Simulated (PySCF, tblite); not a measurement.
**C2H4BrN3Si: geometry, infrared bands and NMR shifts**

Wanted: the infrared bands and NMR shifts of C2H4BrN3Si (`[SiH3]n1cc(Br)nn1`), by calculation.

The runs use tblite 0.8.0 and PySCF 2.14.0, with density-fitted response routines of our own; the level of theory stands in each step. All values are computed, except where a source is named. Atoms are numbered from 0 throughout.

### 1 The molecule as given

11 atoms, charge 0, multiplicity 1; geometry from: force field or distance geometry start.

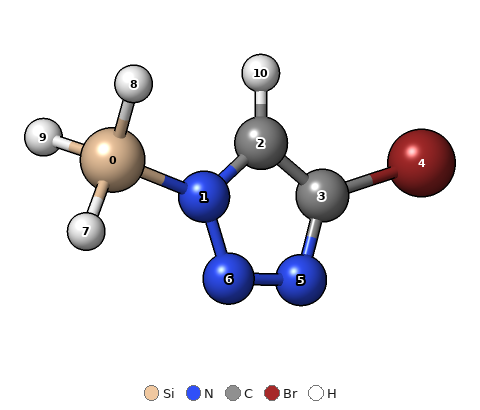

As it starts; silicon light orange, nitrogen blue, carbon grey, bromine red, hydrogen white, atoms numbered.

### 2 Optimising the geometry with GFN2-xTB

What the job is given:

```
{"job": {"kind": "relax", "xc": "GFN2-xTB", "basis": "xTB"}, "charge": 0, "multiplicity": 1}
Si    -1.910100     0.192800     0.018600
N     -0.209800    -0.315400     0.026600
C      0.828200     0.543500    -0.075000
C      1.974200    -0.225800    -0.029800
Br     3.789700     0.336800    -0.114800
N      1.589400    -1.535500     0.122600
N      0.253200    -1.558200     0.154100
H     -2.668300    -0.903300     0.597100
H     -2.135900     1.414800     0.842700
H     -2.318200     0.437100    -1.374600
H      0.813000     1.615900    -0.193500
```

Command:

```bash
$ OMP_NUM_THREADS=1 python probes_run.py task.json out
```

One launch serves the whole session: the jobs run in the order shown.

Standard output:

```text
step      E/eV     max force
  0    -568.48260    2.735
  1    -568.63058    0.720
  2    -568.65229    0.484
  3    -568.67831    0.410
  4    -568.68678    0.309
  5    -568.70477    0.349
  6    -568.71563    0.293
  7    -568.72392    0.257
  8    -568.72820    0.235
  9    -568.73174    0.162
 10    -568.73383    0.144
 11    -568.73525    0.112
 12    -568.73616    0.091
 13    -568.73682    0.061
 14    -568.73732    0.059
 15    -568.73781    0.069
 16    -568.73846    0.079
 17    -568.73925    0.104
 18    -568.73995    0.087
 19    -568.74041    0.062
 20    -568.74075    0.069
 21    -568.74116    0.075
 22    -568.74173    0.102
 23    -568.74240    0.110
 24    -568.74299    0.081
 25    -568.74337    0.054
 26    -568.74358    0.037
 27    -568.74369    0.026
 28    -568.74376    0.022
 29    -568.74380    0.018
 30    -568.74382    0.017
 31    -568.74385    0.018
 32    -568.74390    0.028
 33    -568.74397    0.032
 34    -568.74402    0.022
 35    -568.74404    0.007
```

Hardware: 1 thread of Arm Neoverse V2, shared host.

The steps of the relaxation: (not every step is listed)

| step | energy from step 0 (eV) | largest force (eV/Å) |
| --- | --- | --- |
| 0 | 0.0000 | 2.7353 |
| 1 | -0.1480 | 0.7198 |
| 2 | -0.1697 | 0.4839 |
| 3 | -0.1957 | 0.4104 |
| 4 | -0.2042 | 0.3086 |
| 5 | -0.2222 | 0.3490 |
| 6 | -0.2330 | 0.2927 |
| 7 | -0.2413 | 0.2573 |
| 8 | -0.2456 | 0.2346 |
| 10 | -0.2512 | 0.1444 |
| 12 | -0.2536 | 0.0910 |
| 14 | -0.2547 | 0.0588 |
| 16 | -0.2559 | 0.0788 |
| 18 | -0.2573 | 0.0866 |
| 20 | -0.2582 | 0.0690 |
| 22 | -0.2591 | 0.1019 |
| 24 | -0.2604 | 0.0813 |
| 26 | -0.2610 | 0.0373 |
| 28 | -0.2612 | 0.0220 |
| 30 | -0.2612 | 0.0165 |
| 31 | -0.2612 | 0.0182 |
| 32 | -0.2613 | 0.0282 |
| 33 | -0.2614 | 0.0324 |
| 34 | -0.2614 | 0.0224 |
| 35 | -0.2614 | 0.0070 |

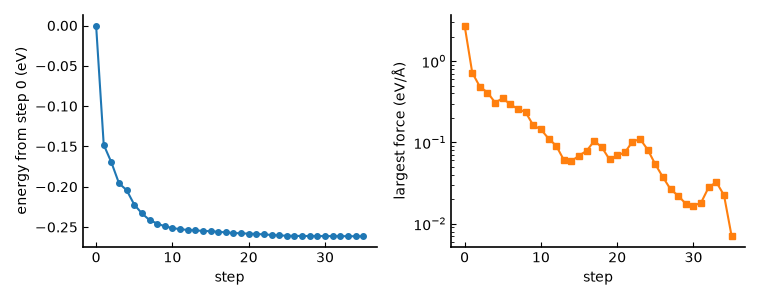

Energy and largest force along the relaxation.

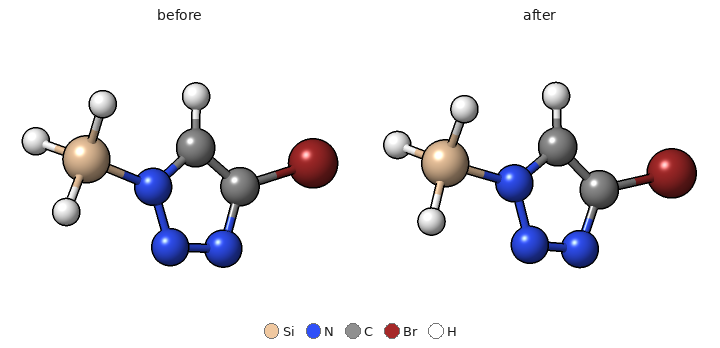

Before and after, at one scale.

Close pairs (by a distance rule), those that changed most:

| bond | before (Å) | after (Å) | change (Å) |
| --- | --- | --- | --- |
| N5–N6 | 1.337 | 1.270 | -0.067 |
| C3–Br4 | 1.903 | 1.867 | -0.035 |
| Si0–H8 | 1.491 | 1.462 | -0.029 |
| C3–N5 | 1.374 | 1.349 | -0.025 |
| C2–H10 | 1.079 | 1.068 | -0.011 |
| Si0–H9 | 1.472 | 1.462 | -0.011 |
| N1–N6 | 1.332 | 1.342 | +0.009 |
| C2–C3 | 1.381 | 1.377 | -0.004 |

The end geometry stands in the next job.

### 3 Infrared spectrum with GFN2-xTB

What the job is given:

```
{"job": {"kind": "ir", "xc": "GFN2-xTB", "basis": "xTB"}, "charge": 0, "multiplicity": 1}
Si    -1.947283     0.160950     0.018727
N     -0.210389    -0.186322     0.041360
C      0.867648     0.618388    -0.085551
C      1.945343    -0.236169    -0.022763
Br     3.763099     0.178553    -0.121535
N      1.481081    -1.492289     0.135623
N      0.212671    -1.453006     0.171664
H     -2.526734    -1.044761     0.582922
H     -2.094415     1.364649     0.835445
H     -2.286184     0.414700    -1.380184
H      0.800588     1.677977    -0.201672
```

Standard output:

```text
mode    cm-1     km/mol
  1      48.9      0.33
  2      92.4      0.36
  3     124.9      0.69
  4     251.7      3.51
  5     268.7      4.05
  6     299.9      0.90
  7     515.1     61.43
  8     568.6     56.51
  9     577.4     57.73
 10     631.7      7.22
 11     690.6      1.65
 12     730.8    176.10
 13     755.4    239.48
 14     772.7     10.41
 15     786.2    395.82
 16     963.5     18.32
 17    1013.9     29.51
 18    1043.6     55.36
 19    1154.2     97.31
 20    1244.7     50.59
 21    1363.6     68.85
 22    1379.2     85.59
 23    1457.2      5.77
 24    2288.4    276.92
 25    2293.6    149.05
 26    2383.1    186.23
 27    3206.2      5.78
```

The strongest bands and the atoms that carry them (share of the mass-weighted mode):

| cm⁻¹ | km/mol | atoms |
| --- | --- | --- |
| 731 | 176.1 | H7 57 %, H8 29 % |
| 755 | 239.5 | H9 48 %, H8 29 %, H7 17 % |
| 786 | 395.8 | H8 39 %, H9 37 %, H7 16 % |
| 1154 | 97.3 | N1 50 %, N6 30 %, H10 15 % |
| 1379 | 85.6 | N1 42 %, C2 28 %, C3 21 % |
| 2288 | 276.9 | H8 83 %, H9 13 % |
| 2294 | 149.1 | H9 84 %, H8 14 % |
| 2383 | 186.2 | H7 96 % |

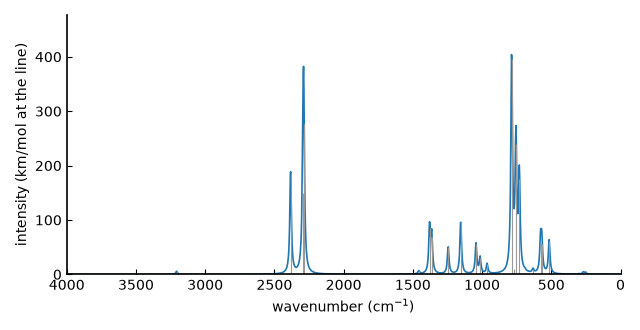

The infrared spectrum from these modes, unscaled. Lines are broadened to a width of 14 cm⁻¹ (Lorentzian).

### 4 Nuclear shieldings: PBE0/pcSseg-1

The job, as its differences from that of step 3:

```diff
@@ -1,2 +1,2 @@
-{"job": {"kind": "ir", "xc": "GFN2-xTB", "basis": "xTB"}, "charge": 0, "multiplicity": 1}
+{"job": {"kind": "nmr", "xc": "PBE0", "basis": "pcSseg-1"}, "charge": 0, "multiplicity": 1}
 Si    -1.947283     0.160950     0.018727
```

Level: GIAO PBE0/pcSseg-1 NMR shielding, non-relativistic, gas phase.

Standard output:

```text
coarse grid: 49352 points
cycle   1  E = -3105.4399101671  dE =  8.248e-02  |g| = 7.548e-01  |ddm| = 3.539e+00
cycle   2  E = -3105.4331331070  dE =  6.777e-03  |g| = 5.319e-01  |ddm| = 8.072e-01
cycle   3  E = -3105.4545303304  dE = -2.140e-02  |g| = 3.131e-01  |ddm| = 6.345e-01
cycle   4  E = -3105.4738598464  dE = -1.933e-02  |g| = 6.586e-02  |ddm| = 2.601e-01
cycle   5  E = -3105.4745336752  dE = -6.738e-04  |g| = 2.346e-02  |ddm| = 6.827e-02
cycle   6  E = -3105.4746654220  dE = -1.317e-04  |g| = 3.408e-03  |ddm| = 2.065e-02
cycle   7  E = -3105.4746670319  dE = -1.610e-06  |g| = 1.188e-03  |ddm| = 4.104e-03
final grid: 101880 points
cycle   8  E = -3105.4746832354  dE =  6.053e-07  |g| = 2.017e-03  |ddm| = 3.559e-03
cycle   9  E = -3105.4746807653  dE =  2.470e-06  |g| = 3.807e-03  |ddm| = 5.539e-03
cycle  10  E = -3105.4746841826  dE = -3.417e-06  |g| = 3.219e-04  |ddm| = 3.577e-03
cycle  11  E = -3105.4746842010  dE = -1.847e-08  |g| = 3.643e-05  |ddm| = 2.585e-04
cycle  12  E = -3105.4746842013  dE = -2.756e-10  |g| = 1.025e-05  |ddm| = 3.701e-05
converged SCF energy = -3105.4746842013

GIAO shielding tensors (ppm)
atom      isotropic    diamagn.    paramagn.     s11        s22        s33       span
  0 Si     396.673     880.057    -483.383    365.339    386.671    438.010     72.671
  1 N        9.216     328.334    -319.118   -142.798     29.617    140.830    283.628
  2 C       51.885     249.955    -198.070    -35.960     50.631    140.984    176.944
  3 C       42.090     253.940    -211.850    -26.835     69.809     83.296    110.131
  4 Br    2203.480    3120.185    -916.704   1677.837   2000.160   2932.444   1254.607
  5 N     -129.861     327.037    -456.898   -367.038   -186.924    164.379    531.418
  6 N     -150.292     317.320    -467.612   -420.370   -140.404    109.898    530.267
  7 H       26.166      28.713      -2.547     22.260     25.515     30.723      8.463
  8 H       26.473      29.110      -2.637     22.665     25.705     31.049      8.384
  9 H       26.523      28.819      -2.295     23.296     24.697     31.577      8.281
 10 H       23.953      31.157      -7.204     21.008     22.640     28.212      7.204
```

It took 21 s on 1 thread of Arm Neoverse V2, shared host; peak memory 0.83 GiB.

The references, computed at this level on geometries of the same kind, shield at (ppm): 1H TMS 31.72, 13C TMS 186.9, 29Si TMS 349.2, 15N NH3 267.7, 79Br HBr 2622. Their shielding less the atom's gives the shift. The references are single molecules in the gas phase, so shifts against H2O, NH3, PH3, H3PO4 or CFCl3 are not on the usual liquid scales and can be off by tens of ppm. Atoms listed in one row are averaged.

| atoms | environment | σ (ppm) | δ (ppm) | δ scaled to CDCl3 |
| --- | --- | --- | --- | --- |
| C3 | aromatic carbon bearing bromine | 42.1 | 144.8 | 124.6 |
| C2 | aromatic CH next to a ring nitrogen | 51.9 | 135.0 | 129.9 |
| H10 | hydrogen on an aromatic CH next to a ring nitrogen | 23.95 | 7.76 | 7.42 |
| H7, H8, H9 | hydrogen on a silicon bonded to N | 26.39 | 5.33 | – |
| Si0 | silicon bonded to N, 3 H | 396.7 | -47.5 | – |
| N6 | pyridine-type nitrogen of an azole | -150.3 | 418.0 | – |
| N5 | pyridine-type nitrogen of an azole | -129.9 | 397.6 | – |
| N1 | pyrrole-type ring nitrogen | 9.2 | 258.5 | – |
| Br4 | bromine bonded to C | 2203 | 419 | – |

The scaled column applies a straight-line fit of computed shieldings to shifts measured in CDCl3, with any fitted terms for Cl, Br or S neighbours (root-mean-square error 0.16 ppm for H, 1.9 ppm for C).

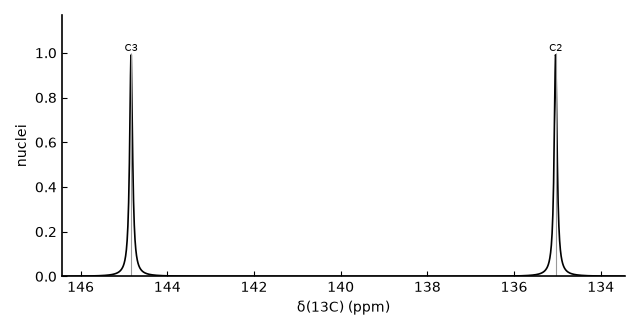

13C lines at the computed shifts, without couplings. Lines are broadened to a width of 0.08 ppm (Lorentzian).

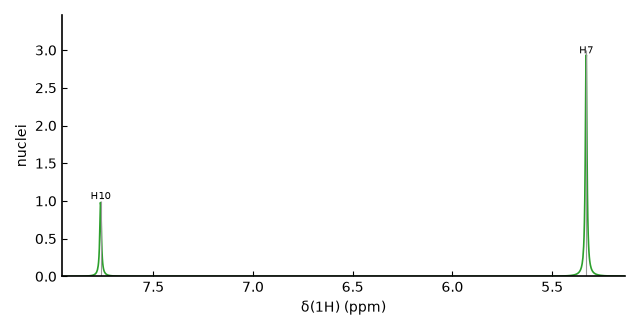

1H lines at the computed shifts, without couplings. Lines are broadened to a width of 0.01 ppm (Lorentzian).

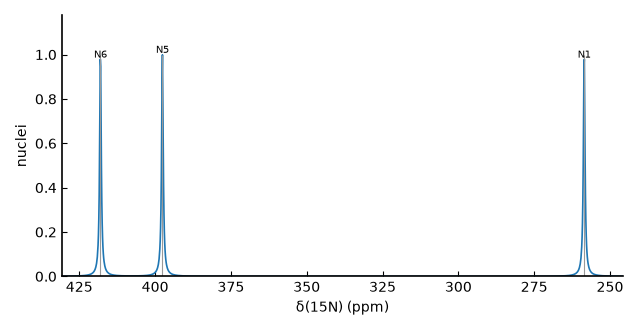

15N lines at the computed shifts, without couplings. Lines are broadened to a width of 0.64 ppm (Lorentzian).

The run also stored atomic charges by several schemes (e):

| atoms | Mulliken | IAO | Hirshfeld | ESP fit |
| --- | --- | --- | --- | --- |
| Si0 | 0.66 | 0.76 | 0.40 | 0.54 |
| N1 | -0.53 | -0.24 | -0.06 | 0.32 |
| C2 | 0.22 | -0.13 | -0.03 | -0.33 |
| C3 | 0.07 | -0.05 | 0.00 | 0.17 |
| Br4 | -0.06 | 0.06 | 0.00 | -0.03 |
| N5 | -0.24 | -0.18 | -0.14 | -0.22 |
| N6 | -0.02 | -0.10 | -0.07 | -0.30 |

ESP fit charges:

| atom | value (e) |
| --- | --- |
| Si0 | 0.54 |
| N1 | 0.32 |
| C2 | -0.33 |
| C3 | 0.17 |
| Br4 | -0.03 |
| N5 | -0.22 |
| N6 | -0.30 |
| H7 | -0.10 |
| H8 | -0.11 |
| H9 | -0.11 |
| H10 | 0.18 |

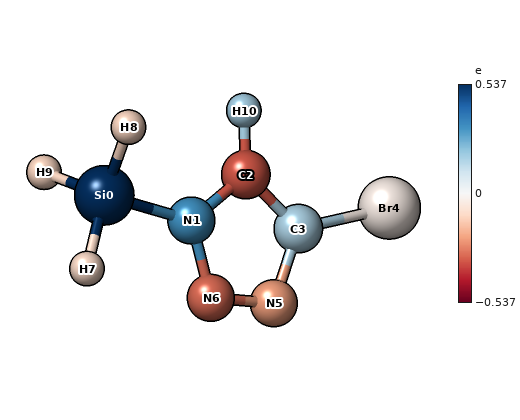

ESP fit charges, as colours on the atoms.

Mayer bond orders: Si0–N1 0.75, N1–C2 1.15, C2–C3 1.37, C3–Br4 1.04, C3–N5 1.31, N5–N6 1.51, N6–N1 1.14.

Ring of atoms N1, C2, C3, N5, N6: NICS(0) -12.7, NICS(1) -12.9, NICS(1)zz -32.2 ppm (means of both faces).

### 5 Results

| quantity | value |
| --- | --- |
| strongest single infrared mode (GFN2-xTB) | 786 cm⁻¹, 396 km/mol |
| zero-point energy (GFN2-xTB) | 38.5 kcal/mol |
| 13C shifts against TMS (PBE0/pcSseg-1) | 144.8, 135.0 ppm |
| 1H shifts against TMS (PBE0/pcSseg-1, means over atoms taken as alike) | 7.76, 5.33 ppm |
| 29Si shifts against TMS (PBE0/pcSseg-1) | -47.5 ppm |
| 15N shifts against NH3 (PBE0/pcSseg-1) | 418.0, 397.6, 258.5 ppm |
| 79Br shifts against HBr (PBE0/pcSseg-1) | 419 ppm |

What this shows: Relaxing lowered the energy by 0.261 eV in 35 steps; the close pair that moved most is N5–N6, from 1.337 to 1.270 Å. All 27 modes are real, so the xTB geometry is a minimum. The strongest single mode, at 786 cm⁻¹, moves mainly H8 and H9. Unscaled tight-binding wavenumbers are off by several per cent, some by more. Its intensities can rank the bands wrongly. C3 stands next to heavy halogen, whose spin-orbit shielding this run leaves out, so the computed shift lies too far downfield, most of all for carbon beside Br or I. At PBE0/pcSseg-1: The largest span, 1255 ppm, is at Br4, where the paramagnetic term is -917 ppm. NICS(1)zz of -32 ppm above the planar ring from N1 marks a diatropic (aromatic) ring current. Spin-orbit coupling is left out, which matters for shieldings and couplings at and beside the heavy atoms.
